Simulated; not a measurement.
# Structural relaxation of random alloy of the polar orthorhombic (Pca2_1) HfO2 with Si on Hf sites line, x = 0.125 (96 atoms)

How does random alloy of the polar orthorhombic (Pca2_1) HfO2 with Si on Hf sites line, x = 0.125 (96 atoms) relax, and what do bonds, charges and levels look like afterwards?

Calculated with an electronic-structure code; Kohn-Sham DFT, PBE, PAW (set soft_2), plane waves.

**1. The structure**

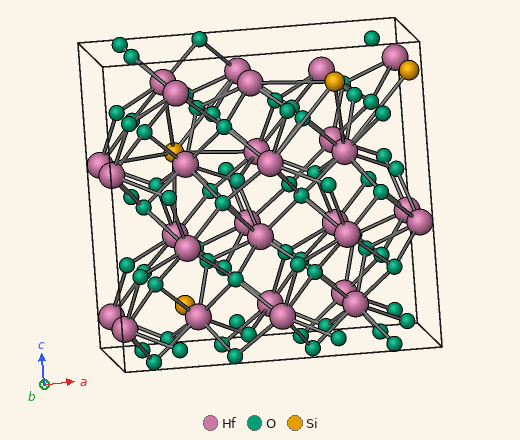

The cell as given, slightly off an axis (hafnium pink, oxygen teal, silicon orange). Bonds to atoms that aren't drawn are left out. Some periodic images of atoms are drawn too.

The cell holds 96 atoms: 28 Hf, 64 O and 4 Si. Its edges and angles: a = 10.448 Å, b = 10.012 Å, c = 10.071 Å, α = 90.0°, β = 90.0°, γ = 90.0°. It derives from HfO2 (polar orthorhombic (Pca2_1) HfO2 with Si on Hf sites) and SiO2, repeated 2×2×2. Polar orthorhombic (Pca2_1) HfO2 with Si on Hf sites: 96 atoms, 4 of 32 Hf sites given to Si at random, cell and internal coordinates interpolated linearly between the end members (Vegard's rule); not relaxed, displaced by a Gaussian of 0.02 Å. Lattice constants are starting values near those of PBE.

Limits known from the start: The host structure and its lattice constant were typed by rule, without a check against the phase diagram. Spin–orbit coupling is left out, which matters for the levels of the heavy elements.

**2. Single point at the start**

A single point comes first, to see the forces before anything moves.

The input, input.yaml:

```yaml
crystal:
  lattice:
    - [10.44778, 0.0, 0.0]
    - [0.0, 10.01162, 0.0]
    - [0.0, 0.0, 10.0711]
  atoms:
    - { symbol: Hf, position: [0.01861, 0.13128, 0.12895] }
    - { symbol: Hf, position: [0.48245, 0.36923, 0.37543] }
    - { symbol: Hf, position: [0.26884, 0.36598, 0.13063] }
    - { symbol: Hf, position: [0.23402, 0.13542, 0.37591] }
    - { symbol: O, position: [0.17938, 0.03023, 0.05525] }
    - { symbol: O, position: [0.31789, 0.46866, 0.30126] }
    - { symbol: O, position: [0.43008, 0.47016, 0.05081] }
    - { symbol: O, position: [0.07219, 0.0328, 0.304] }
    - { symbol: O, position: [0.36522, 0.23063, 0.00426] }
    - { symbol: O, position: [0.13471, 0.26746, 0.25555] }
    - { symbol: O, position: [0.11218, 0.26721, 0.00314] }
    - { symbol: O, position: [0.38488, 0.23066, 0.25447] }
    - { symbol: Hf, position: [0.01336, 0.13297, 0.6333] }
    - { symbol: Hf, position: [0.48592, 0.36712, 0.87824] }
    - { symbol: Hf, position: [0.26407, 0.37088, 0.6301] }
    - { symbol: Hf, position: [0.23328, 0.13288, 0.88417] }
    - { symbol: O, position: [0.18023, 0.03223, 0.5536] }
    - { symbol: O, position: [0.31933, 0.46672, 0.80231] }
    - { symbol: O, position: [0.4296, 0.47017, 0.55467] }
    - { symbol: O, position: [0.07178, 0.03157, 0.80476] }
    - { symbol: O, position: [0.36206, 0.2345, 0.50552] }
    - { symbol: O, position: [0.13593, 0.26898, 0.75435] }
    - { symbol: O, position: [0.11567, 0.27104, 0.50884] }
    - { symbol: O, position: [0.38383, 0.22912, 0.7535] }
    - { symbol: Hf, position: [0.01581, 0.63425, 0.13063] }
    - { symbol: Hf, position: [0.48063, 0.86689, 0.38164] }
    - { symbol: Si, position: [0.26594, 0.86902, 0.12956] }
    - { symbol: Hf, position: [0.23412, 0.63287, 0.38081] }
    - { symbol: O, position: [0.18038, 0.53124, 0.05167] }
    - { symbol: O, position: [0.32072, 0.96924, 0.30524] }
    - { symbol: O, position: [0.4323, 0.96937, 0.05225] }
    - { symbol: O, position: [0.06878, 0.53185, 0.30315] }
    - { symbol: O, position: [0.36284, 0.73209, 0.00327] }
    - { symbol: O, position: [0.13784, 0.76711, 0.25693] }
    - { symbol: O, position: [0.11427, 0.76919, 0.00233] }
    - { symbol: O, position: [0.38682, 0.73348, 0.25261] }
    - { symbol: Hf, position: [0.01499, 0.63257, 0.62727] }
    - { symbol: Hf, position: [0.4851, 0.86919, 0.87829] }
    - { symbol: Si, position: [0.26617, 0.86488, 0.62992] }
    - { symbol: Hf, position: [0.23141, 0.63474, 0.88081] }
    - { symbol: O, position: [0.17995, 0.52945, 0.55553] }
    - { symbol: O, position: [0.32377, 0.96529, 0.80545] }
    - { symbol: O, position: [0.43312, 0.96968, 0.55062] }
    - { symbol: O, position: [0.07165, 0.53064, 0.8018] }
    - { symbol: O, position: [0.36115, 0.7331, 0.50607] }
    - { symbol: O, position: [0.13531, 0.76904, 0.75223] }
    - { symbol: O, position: [0.11503, 0.76809, 0.50413] }
    - { symbol: O, position: [0.38631, 0.73374, 0.75599] }
    - { symbol: Hf, position: [0.51651, 0.13278, 0.13015] }
    - { symbol: Hf, position: [0.98568, 0.36796, 0.38136] }
    - { symbol: Hf, position: [0.76491, 0.36264, 0.13206] }
    - { symbol: Hf, position: [0.73869, 0.13338, 0.3798] }
    - { symbol: O, position: [0.67974, 0.03076, 0.05303] }
    - { symbol: O, position: [0.81785, 0.46797, 0.30102] }
    - { symbol: O, position: [0.93048, 0.46841, 0.05398] }
    - { symbol: O, position: [0.56967, 0.03297, 0.30342] }
    - { symbol: O, position: [0.86769, 0.22821, 0.00322] }
    - { symbol: O, position: [0.63823, 0.27305, 0.25401] }
    - { symbol: O, position: [0.61358, 0.26755, 0.00714] }
    - { symbol: O, position: [0.88595, 0.23336, 0.25386] }
    - { symbol: Hf, position: [0.51306, 0.13313, 0.631] }
    - { symbol: Si, position: [0.98698, 0.36728, 0.87877] }
    - { symbol: Hf, position: [0.76658, 0.36798, 0.63056] }
    - { symbol: Si, position: [0.73436, 0.13482, 0.88073] }
    - { symbol: O, position: [0.68365, 0.03322, 0.55431] }
    - { symbol: O, position: [0.81688, 0.4702, 0.80383] }
    - { symbol: O, position: [0.93155, 0.47109, 0.5522] }
    - { symbol: O, position: [0.57158, 0.02988, 0.80688] }
    - { symbol: O, position: [0.86095, 0.22848, 0.50122] }
    - { symbol: O, position: [0.6348, 0.26576, 0.75838] }
    - { symbol: O, position: [0.61287, 0.26532, 0.50671] }
    - { symbol: O, position: [0.88538, 0.22953, 0.75624] }
    - { symbol: Hf, position: [0.51669, 0.63163, 0.1328] }
    - { symbol: Hf, position: [0.98475, 0.87073, 0.381] }
    - { symbol: Hf, position: [0.76848, 0.86772, 0.12758] }
    - { symbol: Hf, position: [0.73919, 0.63141, 0.37961] }
    - { symbol: O, position: [0.67866, 0.53059, 0.05348] }
    - { symbol: O, position: [0.82039, 0.97032, 0.30656] }
    [... 12 atom lines left out ...]
    - { symbol: O, position: [0.9316, 0.97208, 0.55451] }
    - { symbol: O, position: [0.57169, 0.52925, 0.80128] }
    - { symbol: O, position: [0.86074, 0.73446, 0.504] }
    - { symbol: O, position: [0.63918, 0.76644, 0.75363] }
    - { symbol: O, position: [0.61368, 0.76984, 0.50462] }
    - { symbol: O, position: [0.8869, 0.73203, 0.75485] }
kpoints:
  mp_grid: { grid: [2, 2, 2] }
hamiltonian:
  xc: pbe
scf:
  occupations: { method: fermi_dirac, width: 0.025 }
output:
  forces: true
```

Command:

```
dft run input.yaml --threads 5 --pin off --max-ram 76800MiB --backend cuda --events-out ev --progress --plain --runs-dir out
```

Numbers of over 12 decimals in the logs are rounded to 6 here.

The log of the run:

```text
Engine: dft, x86_64-unknown-linux-gnu
Pseudopotentials: kind: paw
Pseudopotential: Hf, paw, valence charge 26, recommended cutoff 420 eV (normal), Hf.paw
Pseudopotential: O, paw, valence charge 6, recommended cutoff 420 eV (normal), O.paw
Pseudopotential: Si, paw, valence charge 4, recommended cutoff 420 eV (normal), Si.paw
[... 5 lines on functional and potentials left out ...]
concurrent solve slots: 4 of 5 are kept, ahead of what memory takes: no pass of the eigensolver takes more rounds on 4
device memory: the entry about to start is reckoned to put 17.6 GiB on a device that reports 56.4 GiB free
GPU FFT provider: cuFFT
GPU libraries: cuBLAS 13.8.2, cuFFT 12.4.0, cuSOLVER 12.3.4
Crystal: 96 atoms, lattice volume = 1053.429 Å³
Basis set: ecut = 420 eV, 20627 PW (Γ), exchange–correlation on 144×144×144 points (8 copies of the dense FFT grid, shifted against one another)
Bands: 660, of which v1, the nominal top of the filled ones, is band 564 counted from 1 (563 counted from 0)
Symmetry: 1 space group operations
Space group: P1 (ITA 1), of the structure as read, at distance tolerance 1.0e-4 Å
k-points: 8
[... 7 lines on functional and potentials left out ...]
Initial density: superposition of atomic densities (neutral atoms: chi_scale 0, normalization atom), corrected by the library's trained network
Initial wavefunctions: pseudopotential atomic-orbital guess
GPU buffer pool allocated for 373248 grid points (all kernels)
GPU transforms: local potential and band sums: pruned to the plane-wave sphere, on 72×72×72
Functional: x = pbe(κ = 0.804, μ = 0.219515), c = pbe(β = 0.066725)
SCF iter   1: F=—  HF=-479201.097611 eV  |F-HF|=—  |Δ(HF+E_count)|=         —  Δρ=5.27e-3  dr2=5.35e-1  ethr=1.77e-3  ⟨swp⟩=5.5  Hψ=15987  notcnv=0  defer=671
preconditioner: auto → Resta (q_TF=auto, 2.760 Å⁻¹)  ε∞=5.7  [insulator: Δε(μ)=2.331 eV  Ē_g=17.330 eV  σ=0.025 eV  W_gap=1.00  n_scr=372 (ndim 8)  ℏωp=37.5 eV  f_vac=0.038  D(μ)=0.00/eV (n_scr^D=0)  ε∞_Penn≈5.7]
SCF iter   2: F=—  HF=-479201.009882 eV  |F-HF|=—  |Δ(HF+E_count)|=   8.77e-2  Δρ=2.72e-3  dr2=1.20e-1  ethr=4.74e-5  ⟨swp⟩=2.0  Hψ=7640  notcnv=0  defer=736
SCF iter   3: F=—  HF=-479200.993697 eV  |F-HF|=—  |Δ(HF+E_count)|=   1.62e-2  Δρ=1.20e-3  dr2=2.65e-2  ethr=1.07e-5  ⟨swp⟩=2.0  Hψ=6112  notcnv=0  defer=680
automatic band count: iteration 3 solves 653 bands in place of 660: the levels show a gap, and the empty bands left out lie too high to hold charge; the band table lists the bands solved (type scf.n_extra_bands for more)
SCF iter   4: F=—  HF=-479200.993040 eV  |F-HF|=—  |Δ(HF+E_count)|=   6.56e-4  Δρ=3.98e-4  dr2=1.96e-3  ethr=2.35e-6  ⟨swp⟩=2.0  Hψ=8160  notcnv=0  defer=680
SCF iter   5: F=—  HF=-479200.982111 eV  |F-HF|=—  |Δ(HF+E_count)|=   1.09e-2  Δρ=3.05e-4  dr2=8.34e-4  ethr=1.74e-7  ⟨swp⟩=2.0  Hψ=8160  notcnv=0  defer=680
SCF iter   6: F=—  HF=-479200.981944 eV  |F-HF|=—  |Δ(HF+E_count)|=   1.67e-4  Δρ=6.29e-5  dr2=3.51e-5  ethr=7.39e-8  ⟨swp⟩=2.0  Hψ=8160  notcnv=0  defer=680
SCF iter   7: F=—  HF=-479200.990035 eV  |F-HF|=—  |Δ(HF+E_count)|=   8.09e-3  Δρ=3.15e-5  dr2=8.92e-6  ethr=3.11e-9  ⟨swp⟩=2.1  Hψ=9057  notcnv=0  defer=680
SCF iter   8: F=—  HF=-479200.990035 eV  |F-HF|=—  |Δ(HF+E_count)|=   4.49e-7  Δρ=1.29e-5  dr2=1.70e-6  ethr=7.91e-10  ⟨swp⟩=2.0  Hψ=9056  notcnv=0  defer=680
SCF iter   9: F=—  HF=-479200.990035 eV  |F-HF|=—  |Δ(HF+E_count)|=   3.44e-7  Δρ=5.03e-6  dr2=2.80e-7  ethr=1.51e-10  ⟨swp⟩=2.0  Hψ=8941  notcnv=0  defer=680
SCF iter  10: F=—  HF=-479200.990036 eV  |F-HF|=—  |Δ(HF+E_count)|=   7.08e-8  Δρ=3.34e-6  dr2=1.02e-7  ethr=8.87e-12  ⟨swp⟩=4.1  Hψ=17541  notcnv=0
SCF iter  11: F=-479200.990036 eV  HF=-479200.990036 eV  |F-HF|=3.67e-9  |Δ(HF+E_count)|=  2.33e-10  Δρ=9.17e-7  dr2=1.06e-8  ethr=8.87e-12  ⟨swp⟩=4.0  Hψ=14889  notcnv=0
SCF 1 converged in 11 iterations: F = -479200.990036 eV  dr2 = 1.06e-8
  greatest PAW one-centre occupation: 0.999 electrons in one spin orbital (limit 2), on the Hf atom at site 50 (counted from 0), in its partial waves of l = 0
SCF converged after 11 iterations
Free energy (F): -479200.990036 eV
Harris-Foulkes:  -479200.990036 eV  (|F-HF|=3.67e-9)
Internal energy: -479200.990036 eV  (E = F + TS)
E sigma→0 (E₀):  -479200.990036 eV
Fermi energy:    15.197504 eV
--- Per-component energies (eV) ---
  E_band       = 452.712787
  E_kinetic    = 23220.604540
  E_local      = -180179.355640  (includes V_loc(G=0)·N_el)
  E_nonlocal   = -31641.212897
  E_hartree    = 82579.175897
  E_xc         = -13356.152701
  E_vxc        = -13685.914646  (∫ρ·V_xc dr)
  E_paw        = -206140.430606  (= ΣΔE_a)
  E_vpaw       = 37580.076630  (= ΣTr[D̂ρ^β])
  E_aug_tail   = 0.158220  (compensation charges beyond the density's cutoff)
  E_ewald      = -153683.776849
  E_smearing   = -0.000000  (= −TS)
  E_closure    = 0.000000  (closes the sum)
  Σ components = -479200.990036   (vs F -479200.990036, Δ=0.00e0)
--- Forces (eV/Å), atoms counted from 1 ---
  atom   1  Hf    -1.22711331     0.03433114     0.16363468
  atom   2  Hf     0.42422134    -1.02959746     1.48886401
  atom   3  Hf    -0.56976397     0.75604617    -1.03228540
  atom   4  Hf     0.56559992    -0.38595990     1.14865034
  atom   5  O      1.51717636    -2.54561461     1.52426784
  atom   6  O      0.10276274    -0.04278023     0.26126632
  atom   7  O     -0.12607612    -0.45181704     0.26744944
  atom   8  O     -0.45966278    -0.06220271    -0.06014292
  atom   9  O     -0.10367480     0.16879324     0.35775788
  atom  10  O      0.02470032     0.44485761    -0.41130010
  atom  11  O     -1.00302607     1.20392904    -1.26248375
  atom  12  O     -0.08028419     0.14749914    -0.10286137
  atom  13  Hf     0.86350704     0.03887929    -0.26345346
  atom  14  Hf    -0.41125611    -0.21586549    -0.13315939
[...]
atom  95  O     -0.21817611    -0.23948076     0.24253438
  atom  96  O      0.06244121     0.21380665     0.02996682
  max |Σ_I F_I| component: 7.54e-5 eV/Å
```

Elapsed: 4.7 s, on 1 × NVIDIA H100 80GB HBM3 with 5 threads of AMD EPYC 7R13 (Zen 3), shared host; peak memory 1.4 GiB; 11 s of CPU time.

In the SCF lines HF is the Harris–Foulkes energy and dr2 the Hartree energy of the density residual, in eV; the loop may stop once dr2 is under the threshold and the program's other checks hold. Hψ counts applications of the Hamiltonian.

That memory is the host's; the program planned up to 17.6 GiB on the GPU.

Numbers from this run:

| Property | Result |
| --- | --- |
| free energy | -479200.9900 eV |
| free energy per atom | -4991.6770 eV/atom |
| SCF cycles | 11 |
| r.m.s. force component | 0.8407 eV/Å |
| longest force | 3.375 eV/Å |
| Fermi energy | 15.2 eV |

The r.m.s. force component of 0.84 eV/Å sets the starting point.

Length of the force by element:

```csv
element,coordination,atoms,mean length of the force (eV/Å),spread,least,most
Hf,all,28,1.07,0.487,0.140,2.08
O,all,64,1.27,0.921,0.122,3.38
Si,all,4,1.33,0.0783,1.23,1.45
```

(Continued in part 2 of 4.)

[Logs are printed without paths, hosts, clocks, repeated set-up lines and the standing remarks that a program may print on its own settings, such as how far it seeks lower states.]

[Hosts, paths, dates, database ids (printed as entryN), source tags and the programs' standing remarks are cut or masked in the printed files.]
